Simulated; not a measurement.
# Atomic motion in the optical modes of TiTe₂

A single layer of TiTe₂ with a hexagonal cell, 3.6 Å from its lowest to its highest nuclei. The arrows show how the atoms move in two of the vibrations at the zone centre; half a period later all arrows turn round. Modes computed with LDA by linear response (a plane-wave cutoff of 420 eV and 18 × 18 × 1 k-points).

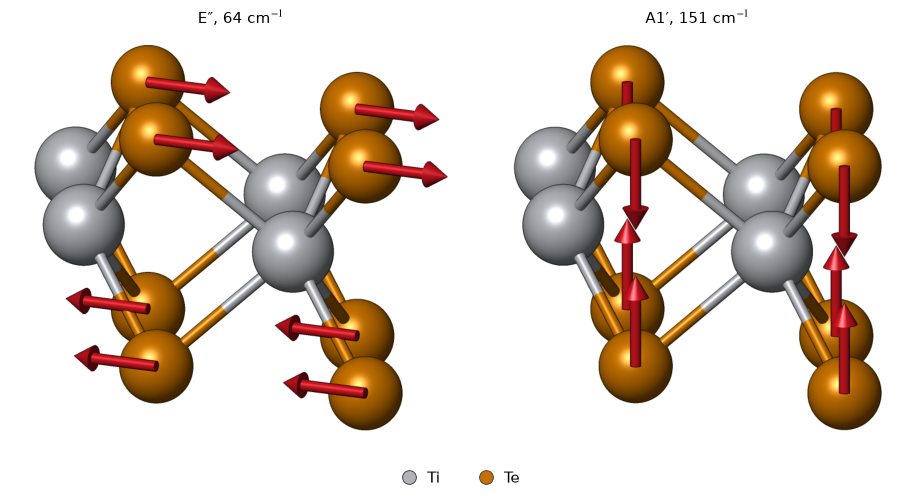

The E″ mode at 64 cm⁻¹ is twofold, so the motion can also point elsewhere; in it only Te atoms move. The A1′ mode at 151 cm⁻¹: the Ti atom stays at rest and the Te atoms move.

The run (DFPT phonons, LDA, TiTe2, 3 atoms, k-mesh 18×18×1, cutoff 420 eV) took 3.6 min on 4 threads of Arm Neoverse V1, shared host.
